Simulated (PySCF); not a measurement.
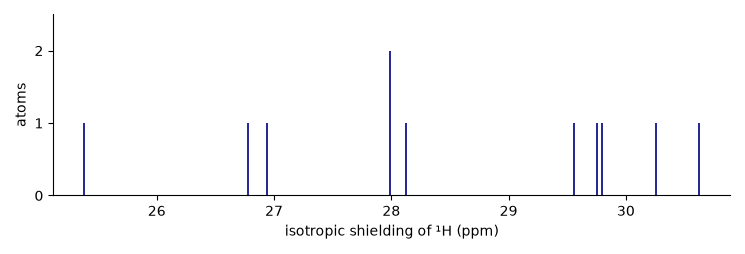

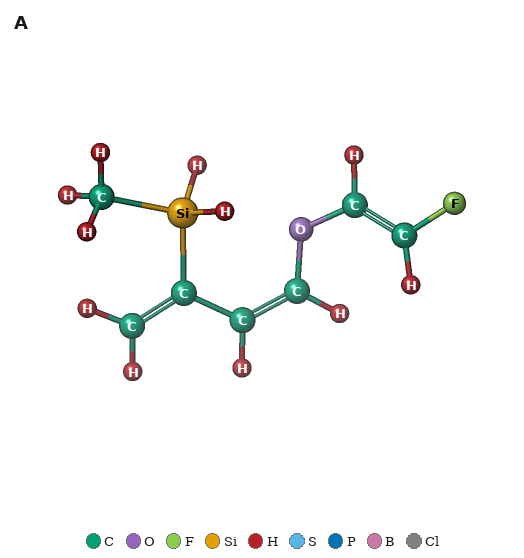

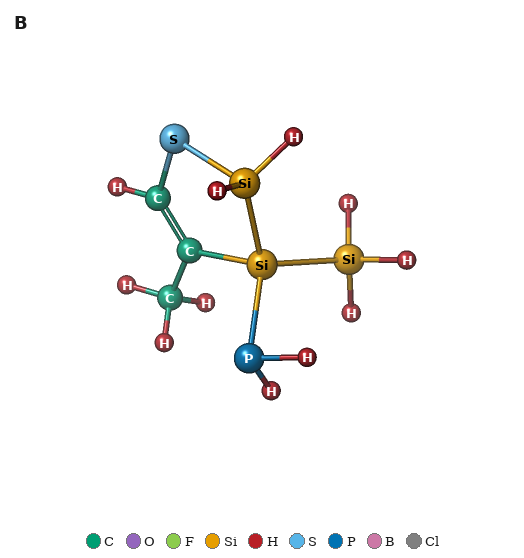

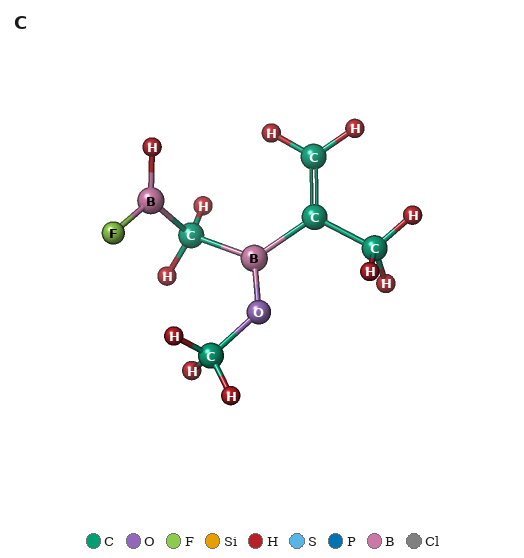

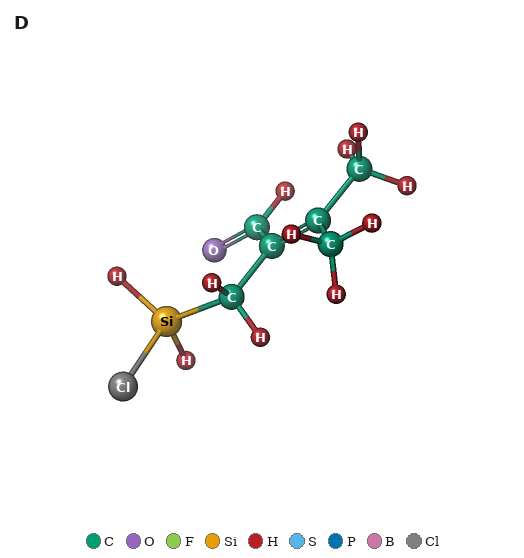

The sticks are computed shieldings of one of the molecules, for one fixed geometry (GFN2-xTB) with near-equal lines merged to their mean. Low shielding means a high chemical shift. Method: GIAO PBE0/pcSseg-1 NMR shielding, non-relativistic, gas phase (PySCF 2.14.0).

Which molecule gives this pattern?

Answer. B, `CC1=CS[SiH2][Si@@]1([SiH3])P`. Its 11 H atoms give lines at 25.38, 26.78, 26.94, 27.99 (2 atoms), 28.13, 29.56, 29.76, 29.80, 30.26, 30.63 ppm.

The geometry is semi-empirical. Around B, P, Si such bond lengths and angles can be off by a tenth of an ångström or more and by several degrees, and values that hang on the shape move with them.

Cost: 4 timed runs behind this (PBE0/pcSseg-1 NMR shielding; inputs of 19 to 21 atoms) needed 85 s to 1.9 min of wall time each, on one thread of Intel Xeon at 2.7 GHz. The hosts were shared, so the times are rough.
